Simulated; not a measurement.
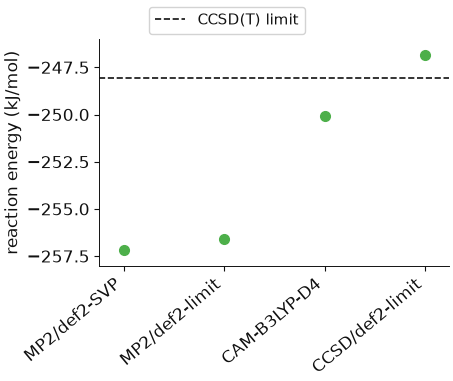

Electronic reaction energy of CH₉BN₂Si (CB[SiH](N)N) + C₃H₉N (CN(C)C) → C₃H₁₀BN (CBN(C)C) + CH₈N₂Si (C[SiH](N)N) (SMILES in brackets) at several levels (functionals in def2-TZVPP unless a basis is named), isolated molecules at PBE0-D4 triple-zeta geometries, minima by their frequencies, no zero-point or thermal terms. The line is frozen-core CCSD(T) at the basis limit (MP2 extrapolated from triple and quadruple zeta, plus CCSD(T) less MP2 in a smaller set). The distance of MP2/def2-SVP to the limit includes basis error.

**What range do the values span, the line included?**

From −257.2 kJ/mol (MP2/def2-SVP) to −246.8 kJ/mol (CCSD/def2-limit).

**Give the values.**

| level | kJ/mol | less CCSD(T) limit |
| --- | --- | --- |
| MP2/def2-SVP | −257.2 | −9.1 |
| MP2/def2-limit | −256.6 | −8.5 |
| CAM-B3LYP-D4 | −250.1 | −2.0 |
| CCSD/def2-limit | −246.8 | 1.2 |
| CCSD(T) limit | −248.1 | 0.0 |

Known limits of this run: one conformer of each flexible molecule.
